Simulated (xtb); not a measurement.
Energy and gradient calculation of CH₃NSi (charge −1)

- system: CH₃NSi, charge −1, multiplicity 2
- method: GFN1-xTB (xtb 6.7.1 later snapshot)

The geometry is that of the parent species in another charge or spin state. The geometry comes from this level: GFN2-xTB.

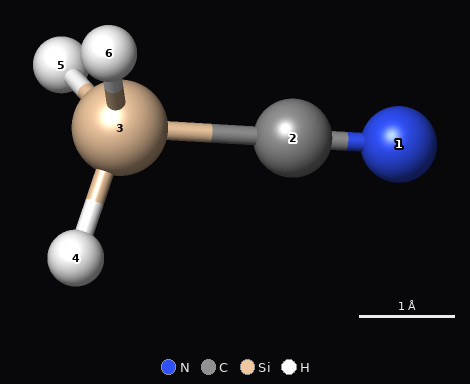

The structure (ball-and-stick view, seen at a tilt; atoms are numbered from 1 in the order of the input).

## Input (input.xyz)
```
6

N      1.083570    -1.867120     1.055850
C      0.565540    -0.977450     0.553870
Si    -0.274290     0.473010    -0.267390
H     -1.411060    -0.077300    -1.003100
H      0.722760     1.077500    -1.148040
H     -0.686530     1.371360     0.808800
```

## File .CHRG
```
-1
```

## File .UHF
```
1
```

Run on 1 thread of Arm Neoverse V1, 24 GiB of memory available, shared host.

Launched with:
```bash
xtb input.xyz --grad --gfn 1 --json -P 1 | tee xtb.out
```

## The program's output
```
* xtb version 6.7.1
   ID    Z sym.   atoms
    1    7 N      1
    2    6 C      2
    3   14 Si     3
    4    1 H      4-6

           -------------------------------------------------
          |                Calculation Setup                |
           -------------------------------------------------

          program call               : xtb input.xyz --grad --gfn 1 --json -P 1
          coordinate file            : input.xyz
          omp threads                :                     1

           -------------------------------------------------
          |                 G F N 1 - x T B                 |
           -------------------------------------------------

      * Hamiltonian:
        H0-scaling (s, p, d)           1.850000    2.250000    2.000000
        zeta-weighting                 0.000000
      * Dispersion:
        s8                             2.400000
        a1                             0.630000
        a2                             5.000000
        s9                             0.000000
      * Repulsion:
        kExp                           1.500000
        rExp                           1.000000
      * Coulomb:
        alpha                          2.000000
        third order                    atomic
        anisotropic                    false
      * Halogen bond correction:
        rad-scale                      1.300000
        damping                        0.440000

          ...................................................
          :                      SETUP                      :
          :.................................................:
          :  # basis functions                  24          :
          :  # atomic orbitals                  23          :
          :  # shells                           13          :
          :  # electrons                        17          :
          :  # halogen bonds                     0          :
          :  max. iterations                   250          :
          :  Hamiltonian                  GFN1-xTB          :
          :  restarted?                      false          :
          :  GBSA solvation                  false          :
          :  PC potential                    false          :
          :  electronic temp.          300.0000000     K    :
          :  accuracy                    1.0000000          :
          :  -> integral cutoff          0.2500000E+02      :
          :  -> integral neglect         0.1000000E-07      :
          :  -> SCF convergence          0.1000000E-05 Eh   :
          :  -> wf. convergence          0.2000000E-04 e    :
          :  Broyden damping             0.4000000          :
          :  net charge                         -1          :
          :  unpaired electrons                  1          :
          ...................................................

 iter      E             dE          RMSdq      gap      omega  full diag
   1     -8.9909261 -0.899093E+01  0.783E+00    0.00       0.0  T
   2     -9.0276990 -0.367729E-01  0.466E+00    0.00       1.0  T
   3     -9.0221803  0.551872E-02  0.196E+00    0.00       1.0  T
   4     -9.0327218 -0.105415E-01  0.227E-01    0.00       1.0  T
   5     -9.0328214 -0.995897E-04  0.769E-02    0.00       1.0  T
   6     -9.0328302 -0.879981E-05  0.368E-02    0.00       1.1  T
   7     -9.0328324 -0.221241E-05  0.159E-02    0.00       2.6  T
   8     -9.0328333 -0.828160E-06  0.219E-03    0.00      18.6  T
   9     -9.0328333  0.502642E-08  0.208E-03    0.00      19.6  T
  10     -9.0328333 -0.167692E-07  0.102E-04    0.00     401.2  T
  11     -9.0328333 -0.345395E-10  0.106E-05    0.00    3857.4  T

   *** convergence criteria satisfied after 11 iterations ***

         #    Occupation            Energy/Eh            Energy/eV
      -------------------------------------------------------------
         1        2.0000           -0.4997267             -13.5983
       ...           ...                  ...                  ...
         3        2.0000           -0.3104714              -8.4484
         4        2.0000           -0.3019513              -8.2165
         5        2.0000           -0.3019110              -8.2154
         6        2.0000           -0.2515700              -6.8456
         7        2.0000           -0.2515609              -6.8453
         8        2.0000           -0.2292388              -6.2379
         9        0.5073           -0.0401599              -1.0928 (HOMO)
        10        0.4927           -0.0401048              -1.0913 (LUMO)
        11                         -0.0084205              -0.2291
        12                          0.0409126               1.1133
        13                          0.0409620               1.1146
        14                          0.1172477               3.1905
       ...                                ...                  ...
        23                          1.5514598              42.2174
      -------------------------------------------------------------
                  HL-Gap            0.0000551 Eh            0.0015 eV
             Fermi-level           -0.0874159 Eh           -2.3787 eV

 SCC (total)                   0 d,  0 h,  0 min,  0.003 sec
 SCC setup                      ...        0 min,  0.000 sec (  1.869%)
 Dispersion                     ...        0 min,  0.000 sec (  0.949%)
 classical contributions        ...        0 min,  0.000 sec (  0.177%)
 integral evaluation            ...        0 min,  0.001 sec ( 21.998%)
 iterations                     ...        0 min,  0.001 sec ( 39.343%)
 molecular gradient             ...        0 min,  0.001 sec ( 31.673%)
 printout                       ...        0 min,  0.000 sec (  3.640%)

         :::::::::::::::::::::::::::::::::::::::::::::::::::::
         ::                     SUMMARY                     ::
         :::::::::::::::::::::::::::::::::::::::::::::::::::::
         :: total energy              -8.894863406037 Eh    ::
         :: gradient norm              0.244627844836 Eh/a0 ::
         :: HOMO-LUMO gap              0.001500335322 eV    ::
         ::.................................................::
         :: SCC energy                -9.032833277632 Eh    ::
         :: -> electrostatic           0.118163986609 Eh    ::
         :: repulsion energy           0.139422416896 Eh    ::
         :: dispersion energy         -0.001452545302 Eh    ::
         :: halogen bond corr.         0.000000000000 Eh    ::
         :: add. restraining           0.000000000000 Eh    ::
         :: total charge              -1.000000000000 e     ::
         :::::::::::::::::::::::::::::::::::::::::::::::::::::

           -------------------------------------------------
          |                Property Printout                |
           -------------------------------------------------

    * Orbital Energies and Occupations

         #    Occupation            Energy/Eh            Energy/eV
      -------------------------------------------------------------
         1        2.0000           -0.4997267             -13.5983
         2        2.0000           -0.4295384             -11.6883
         3        2.0000           -0.3104714              -8.4484
         4        2.0000           -0.3019513              -8.2165
         5        2.0000           -0.3019110              -8.2154
         6        2.0000           -0.2515700              -6.8456
         7        2.0000           -0.2515609              -6.8453
         8        2.0000           -0.2292388              -6.2379
         9        0.5073           -0.0401599              -1.0928 (HOMO)
        10        0.4927           -0.0401048              -1.0913 (LUMO)
        11                         -0.0084205              -0.2291
        12                          0.0409126               1.1133
        13                          0.0409620               1.1146
        14                          0.1172477               3.1905
        15                          0.1172781               3.1913
        16                          0.1306363               3.5548
        17                          0.2287283               6.2240
        18                          0.2288254               6.2267
        19                          0.4976989              13.5431
        20                          1.1346826              30.8763
       ...                                ...                  ...
        23                          1.5514598              42.2174
      -------------------------------------------------------------
                  HL-Gap            0.0000551 Eh            0.0015 eV
             Fermi-level           -0.0874159 Eh           -2.3787 eV

  Mulliken/CM5 charges         n(s)   n(p)   n(d)
     1     -0.52169 -0.64509   1.676  3.846  0.000
     2      0.04820  0.20291   1.056  2.896  0.000
     3     -0.30573 -0.59356   1.239  2.370  0.696
     4     -0.07355  0.01190   1.074  0.000  0.000
     5     -0.07353  0.01201   1.074  0.000  0.000
     6     -0.07370  0.01183   1.074  0.000  0.000

Wiberg/Mayer (AO) data.
largest (>0.10) Wiberg bond orders for each atom

 ---------------------------------------------------------------------------
     #   Z sym  total        # sym  WBO       # sym  WBO       # sym  WBO
 ---------------------------------------------------------------------------
     1   7      2.516 --     2      2.350     3      0.153
     2   6      3.737 --     1      2.350     3      1.354
     3  14      4.334 --     2      1.354     4      0.943     5      0.943
                             6      0.942     1      0.153
     4   1      0.981 --     3      0.943
     5   1      0.981 --     3      0.943
     6   1      0.981 --     3      0.942
 ---------------------------------------------------------------------------

Topologies differ in total number of bonds
Writing topology from bond orders to xtbtopo.mol

 dipole moment from electron density (au)
     X       Y       Z
  -1.1243   1.9391  -1.0947  total (Debye):    6.341

           -------------------------------------------------
          | TOTAL ENERGY               -8.894863406037 Eh   |
          | GRADIENT NORM               0.244627844836 Eh/α |
          | HOMO-LUMO GAP               0.001500335322 eV   |
           -------------------------------------------------

------------------------------------------------------------------------
------------------------------------------------------------------------
 total:
 *  cpu-time:     0 d,  0 h,  0 min,  0.009 sec
 * ratio c/w:     1.000 speedup
 SCF:
 *  cpu-time:     0 d,  0 h,  0 min,  0.003 sec
 * ratio c/w:     0.999 speedup
```

## Standard error
```
normal termination of xtb
```

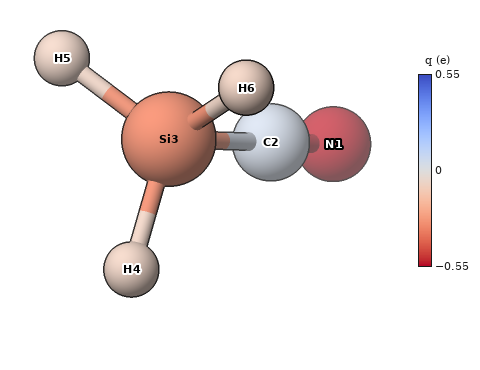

Mulliken charges, as the colour of each atom (ball-and-stick view, seen at a tilt; atoms are numbered from 1 in the order of the input). By element: N −0.52, C +0.05, Si −0.31 and H −0.07 e.

## Summary

| quantity | value |
| --- | --- |
| outcome | converged |
| electrons treated | 17 |
| total energy | −8.894863 hartree |
| dispersion energy | −0.001453 hartree |
| basis functions | 24 |
| largest force | 9.410 eV/Å |
| peak memory | 0.073 GiB |

The record of the run, not the program, notes: no spin polarisation: high-spin states lie too high.
